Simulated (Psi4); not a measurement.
**C$_{4}$F$_{5}$: single-point calculation**

- system: C$_{4}$F$_{5}$, multiplicity 2
- method: wB97X-D/def2-SVP, UKS (Psi4 1.11)

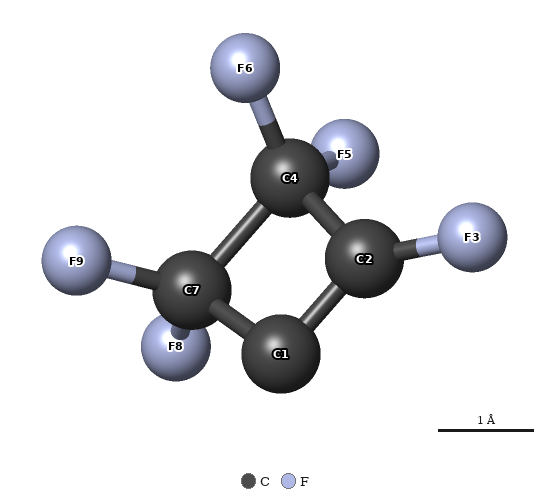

*The structure as given in the input (ball-and-stick view, seen at a tilt; atoms are numbered from 1 in the order of the input).*

Bond lengths as drawn: C–C 1.33 to 1.57 Å and C–F 1.30 to 1.34 Å.

**Key numbers**

```json
{"quantity": "outcome", "value": "converged"}
{"quantity": "total energy", "value": "−650.786745 hartree"}
{"quantity": "dispersion energy", "value": "−0.003133 hartree"}
{"quantity": "basis functions", "value": "126"}
{"quantity": "⟨S²⟩", "value": "0.763"}
{"quantity": "dipole moment", "value": "1.31 D"}
{"quantity": "hardware", "value": "1 thread of Intel Xeon (Granite Rapids), 64 GiB of memory available, shared host"}
{"quantity": "wall time", "value": "15 s"}
{"quantity": "peak memory", "value": "1 GiB"}
```

**Input (input.inp)**
```
memory 1600 mb

molecule geom {
  0 2
  C     -0.087540    -1.109800     0.277030
  C     -0.606330    -0.538520    -0.811440
  F     -1.305940    -0.957560    -1.825060
  C     -0.097240     0.828870    -0.479530
  F     -1.021680     1.768480    -0.236800
  F      0.801770     1.353470    -1.323900
  C      0.512470     0.157580     0.799350
  F      0.026610     0.614420     1.961950
  F      1.849980     0.199290     0.874760
  units angstrom
  symmetry c1
}

set basis def2-SVP
set reference uks

result, w = energy('wb97x-d', return_wfn=True)
```

Launch command:
```bash
psi4 input.inp input.out -n 1
```

**Log**
```
Psi4 1.11 release

   => Loading Basis Set <=

    Name: DEF2-SVP
    Role: ORBITAL
    Keyword: BASIS

   => WB97X-D: Empirical Dispersion <=

    Chai and Head-Gordon Dispersion Correction

        s6 =       1.000000

         ---------------------------------------------------------
                                   SCF
                              UKS Reference
                        1 Threads,   1525 MiB Core
         ---------------------------------------------------------

  ==> Geometry <==

    Molecular point group: c1
    Full point group: C1

    Geometry (in Angstrom), charge = 0, multiplicity = 2:

       Center              X                  Y                   Z               Mass
    ------------   -----------------  -----------------  -----------------  -----------------
         C           -0.110756820229    -1.449935805361     0.367987199131    12.000000000000
         C           -0.629546820229    -0.878655805361    -0.720482800869    12.000000000000
         F           -1.329156820229    -1.297695805361    -1.734102800869    18.998403162730
         C           -0.120456820229     0.488734194639    -0.388572800869    12.000000000000
         F           -1.044896820229     1.428344194639    -0.145842800869    18.998403162730
         F            0.778553179771     1.013334194639    -1.232942800869    18.998403162730
         C            0.489253179771    -0.182555805361     0.890307199131    12.000000000000
         F            0.003393179771     0.274284194639     2.052907199131    18.998403162730
         F            1.826763179771    -0.140845805361     0.965717199131    18.998403162730

  Running in c1 symmetry.

  Rotational constants: A =      0.07889  B =      0.04878  C =      0.04419 [cm^-1]
  Rotational constants: A =   2365.03692  B =   1462.40261  C =   1324.77758 [MHz]
  Nuclear repulsion =  483.238631741561676

  Charge       = 0
  Multiplicity = 2
  Electrons    = 69
  Nalpha       = 35
  Nbeta        = 34

  ==> Algorithm <==

  SCF Algorithm Type is DF.
  DIIS enabled.
  MOM disabled.
  Fractional occupation disabled.
  Guess Type is SAD.
  Energy threshold   = 1.00e-06
  Density threshold  = 1.00e-06
  Integral threshold = 1.00e-12

  ==> Primary Basis <==

  Basis Set: DEF2-SVP
    Blend: DEF2-SVP
    Number of shells: 54
    Number of basis functions: 126
    Number of Cartesian functions: 135
    Spherical Harmonics?: true
    Max angular momentum: 2

  ==> DFT Potential <==

   => LibXC <=

    Version 7.1.2

   => Composite Functional: WB97X-D <=

    wB97X-D Hyb-GGA Exchange-Correlation Functional

    Deriv               =              1
    GGA                 =           TRUE
    Meta                =          FALSE

    Exchange Hybrid     =           TRUE
    MP2 Hybrid          =          FALSE

   => Exchange-Correlation Functionals <=

    1.0000   wB97X-D range-separated functional

   => Exact (HF) Exchange <=

    0.7780            HF,LR [omega = 0.2000]
    0.2220               HF

   => LibXC Density Thresholds  <==

    XC_HYB_GGA_XC_WB97X_D:  1.00E-14

   => Molecular Quadrature <=

    Radial Scheme          =       TREUTLER
    Pruning Scheme         =           NONE
    Nuclear Scheme         =       TREUTLER

    Blocking Scheme        =         OCTREE
    BS radius alpha        =              1
    Pruning alpha          =              1
    Radial Points          =             75
    Spherical Points       =            302
    Total Points           =         190687
    Total Blocks           =           1485
    Max Points             =            256
    Max Functions          =            121
    Weights Tolerance      =       1.00E-15

   => Loading Basis Set <=

    Name: (DEF2-SVP AUX)
    Role: JKFIT
    Keyword: DF_BASIS_SCF

  ==> Integral Setup <==

  DFHelper Memory: AOs need 0.238 GiB; user supplied 0.606 GiB.
  SCF_SUBTYPE=INCORE selected. In-core MEM_DF algorithm will be used.
  Using in-core AOs.

  ==> MemDFJK: Density-Fitted J/K Matrices <==

    J tasked:                   Yes
    K tasked:                   Yes
    wK tasked:                  Yes
    Omega:                2.000E-01
    Memory [MiB]:               620
    Algorithm:                 Core
    Schwarz Cutoff:           1E-12
    Mask sparsity (%):       4.7241
    Fitting Condition:        1E-10

   => Auxiliary Basis Set <=

  Basis Set: (DEF2-SVP AUX)
    Blend: DEF2-UNIVERSAL-JKFIT
    Number of shells: 225
    Number of basis functions: 685
    Number of Cartesian functions: 821
    Spherical Harmonics?: true
    Max angular momentum: 4

  Cached 100.0% of DFT collocation blocks in 0.512 [GiB].

  Minimum eigenvalue in the overlap matrix is 3.0003579773E-04.
  Reciprocal condition number of the overlap matrix is 5.3045210796E-05.
    Using symmetric orthogonalization.

  ==> Pre-Iterations <==

  SCF Guess: Superposition of Atomic Densities via on-the-fly atomic UHF (no occupation information).

   -------------------------
    Irrep   Nso     Nmo
   -------------------------
     A        126     126
   -------------------------
    Total     126     126
   -------------------------

  ==> Iterations <==

                           Total Energy        Delta E     RMS |[F,P]|

   @DF-UKS iter SAD:  -650.61786204635405   -6.50618e+02   0.00000e+00
   @DF-UKS iter   1:  -650.66738414205156   -4.95221e-02   4.42766e-03 DIIS/ADIIS
   @DF-UKS iter   2:  -650.68963575899193   -2.22516e-02   4.26179e-03 DIIS/ADIIS
   @DF-UKS iter   3:  -650.78352606459225   -9.38903e-02   5.95290e-04 DIIS/ADIIS
   @DF-UKS iter   4:  -650.78611368310942   -2.58762e-03   1.45486e-04 DIIS/ADIIS
   @DF-UKS iter   5:  -650.78649988506550   -3.86202e-04   8.13351e-05 DIIS
   @DF-UKS iter   6:  -650.78662587015094   -1.25985e-04   3.82753e-05 DIIS
   @DF-UKS iter   7:  -650.78669496450573   -6.90944e-05   2.42143e-05 DIIS
   @DF-UKS iter   8:  -650.78673131151140   -3.63470e-05   1.29925e-05 DIIS
   @DF-UKS iter   9:  -650.78674122995835   -9.91845e-06   6.54108e-06 DIIS
   @DF-UKS iter  10:  -650.78674457637135   -3.34641e-06   2.81770e-06 DIIS
   @DF-UKS iter  11:  -650.78674485749002   -2.81119e-07   1.58415e-06 DIIS
   @DF-UKS iter  12:  -650.78674494179347   -8.43035e-08   5.65939e-07 DIIS
  Energy and wave function converged.

  ==> Post-Iterations <==

   Electrons on quadrature grid:
      Nalpha   =   34.9999980200 ; deviation = -1.980e-06
      Nbeta    =   33.9999992227 ; deviation = -7.773e-07
      Ntotal   =   68.9999972427 ; deviation = -2.757e-06

   @Spin Contamination Metric:   1.335026618E-02
   @S^2 Expected:                7.500000000E-01
   @S^2 Observed:                7.633502662E-01
   @S   Expected:                5.000000000E-01
   @S   Observed:                5.000000000E-01

    Orbital Energies [Eh]
    ---------------------

    Alpha Occupied:

       1A    -24.893610     2A    -24.864274     3A    -24.864259
       4A    -24.858116     5A    -24.858102     6A    -10.513628
       7A    -10.510484     8A    -10.447716     9A    -10.389207
      10A     -1.398954    11A     -1.385759    12A     -1.378234
      13A     -1.327214    14A     -1.315047    15A     -1.051197
      16A     -0.814784    17A     -0.805378    18A     -0.734088
      19A     -0.704370    20A     -0.701639    21A     -0.699362
      22A     -0.663243    23A     -0.652730    24A     -0.618739
      25A     -0.588795    26A     -0.577355    27A     -0.559678
      28A     -0.549272    29A     -0.540860    30A     -0.533870
      31A     -0.523494    32A     -0.516626    33A     -0.441955
      34A     -0.419389    35A     -0.408509

    Alpha Virtual:

      36A      0.021422    37A      0.153635    38A      0.160736
      39A      0.216207    40A      0.236896    41A      0.262077
      42A      0.300383    43A      0.374106    44A      0.385783
      45A      0.419131    46A      0.477490    47A      0.487447
      48A      0.503554    49A      0.523678    50A      0.544804
      51A      0.568442    52A      0.591610    53A      0.602270
      54A      0.618187    55A      0.671201    56A      0.699720
      57A      0.722494    58A      0.748884    59A      0.763392
      60A      0.852677    61A      0.939600    62A      1.112276
      63A      1.125138    64A      1.159944    65A      1.201676
      66A      1.205699    67A      1.291443    68A      1.299859
      69A      1.345232    70A      1.396098    71A      1.402643
      72A      1.432129    73A      1.435370    74A      1.450191
      75A      1.469876    76A      1.517317    77A      1.525883
      78A      1.550763    79A      1.604795    80A      1.648728
      81A      1.724250    82A      1.736448    83A      1.855767
      84A      1.883547    85A      1.909253    86A      1.937838
      87A      1.976450    88A      2.004448    89A      2.020493
      90A      2.064794    91A      2.099854    92A      2.113163
      93A      2.151906    94A      2.161139    95A      2.321547
      96A      2.335285    97A      2.376379    98A      2.400892
      99A      2.493149   100A      2.679382   101A      2.735470
     102A      3.101147   103A      3.110921   104A      3.113598
     105A      3.116271   106A      3.120006   107A      3.124826
     108A      3.134486   109A      3.150394   110A      3.155980
     111A      3.174217   112A      3.176816   113A      3.230686
     114A      3.345500   115A      3.362160   116A      3.415072
     117A      3.431495   118A      3.498499   119A      3.532949
     120A      3.592151   121A      3.685248   122A      3.767788
     123A      3.826399   124A      3.901729   125A      3.956873
     126A      3.972681

    Beta Occupied:

       1A    -24.893928     2A    -24.863891     3A    -24.863875
       4A    -24.858009     5A    -24.857995     6A    -10.511937
       7A    -10.509460     8A    -10.448341     9A    -10.374940
      10A     -1.397978    11A     -1.386241    12A     -1.377553
      13A     -1.326277    14A     -1.314504    15A     -1.037556
      16A     -0.808143    17A     -0.796009    18A     -0.732913
      19A     -0.700252    20A     -0.695781    21A     -0.693341
      22A     -0.662150    23A     -0.647530    24A     -0.621633
      25A     -0.587682    26A     -0.576498    27A     -0.559172
      28A     -0.539987    29A     -0.533269    30A     -0.529605
      31A     -0.516389    32A     -0.511314    33A     -0.430872
      34A     -0.406630

    Beta Virtual:

      35A     -0.096460    36A      0.036618    37A      0.160967
      38A      0.164266    39A      0.225566    40A      0.244787
      41A      0.265475    42A      0.303762    43A      0.379963
      44A      0.402882    45A      0.429200    46A      0.490291
      47A      0.503371    48A      0.513173    49A      0.528449
      50A      0.548029    51A      0.572780    52A      0.605908
      53A      0.611077    54A      0.624057    55A      0.673749
      56A      0.704122    57A      0.723965    58A      0.760260
      59A      0.764613    60A      0.866801    61A      0.941588
      62A      1.114413    63A      1.133540    64A      1.161037
      65A      1.203346    66A      1.206347    67A      1.292246
      68A      1.310266    69A      1.351026    70A      1.398156
      71A      1.403375    72A      1.438666    73A      1.438670
      74A      1.451679    75A      1.471929    76A      1.527332
      77A      1.532714    78A      1.551208    79A      1.607020
      80A      1.657449    81A      1.728429    82A      1.744572
      83A      1.861144    84A      1.887644    85A      1.922208
      86A      1.944195    87A      1.983039    88A      2.014320
      89A      2.027905    90A      2.066271    91A      2.118603
      92A      2.118807    93A      2.166415    94A      2.173019
      95A      2.327135    96A      2.354223    97A      2.392899
      98A      2.416916    99A      2.507060   100A      2.703871
     101A      2.766660   102A      3.100324   103A      3.111056
     104A      3.112920   105A      3.116481   106A      3.120264
     107A      3.125191   108A      3.134807   109A      3.151213
     110A      3.156377   111A      3.174986   112A      3.177303
     113A      3.231548   114A      3.346777   115A      3.363735
     116A      3.414869   117A      3.432572   118A      3.499922
     119A      3.534552   120A      3.594570   121A      3.686893
     122A      3.768671   123A      3.827307   124A      3.902592
     125A      3.958498   126A      3.973761

    Final Occupation by Irrep:
              A
    DOCC [    34 ]
    SOCC [     1 ]
    NA   [    35 ]
    NB   [    34 ]

  @DF-UKS Final Energy:  -650.78674494179347

   => Energetics <=

    Nuclear Repulsion Energy =            483.2386317415616759
    One-Electron Energy =               -1860.7344633488251020
    Two-Electron Energy =                 778.8510211739675242
    DFT Exchange-Correlation Energy =     -52.1388017331392533
    Empirical Dispersion Energy =          -0.0031327753582416
    VV10 Nonlocal Energy =                  0.0000000000000000
    Total Energy =                       -650.7867449417934722

  UHF NO Occupations:
  HONO-2 :   33  A 1.9992189
  HONO-1 :   34  A 1.9944645
  HONO-0 :   35  A 1.0000000
  LUNO+0 :   36  A 0.0055355
  LUNO+1 :   37  A 0.0007811
  LUNO+2 :   38  A 0.0002685
  LUNO+3 :   39  A 0.0000744

Computation Completed

Properties will be evaluated at   0.000000,   0.000000,   0.000000 [a0]

Properties computed using the SCF density matrix

 Multipole Moments:

 ------------------------------------------------------------------------------------
     Multipole            Electronic (a.u.)      Nuclear  (a.u.)        Total (a.u.)
 ------------------------------------------------------------------------------------

 L = 1.  Multiply by 2.5417464519 to convert [e a0] to [Debye]
 Dipole X            :          0.0124222           -0.2213636           -0.2089415
 Dipole Y            :          0.7737122           -1.2050605           -0.4313483
 Dipole Z            :         -0.2747461            0.0889244           -0.1858218
 Magnitude           :                                                    0.5140502

 ------------------------------------------------------------------------------------

	total time  =         14 seconds =       0.23 minutes

    Psi4 run time: 0:00:13.76
```
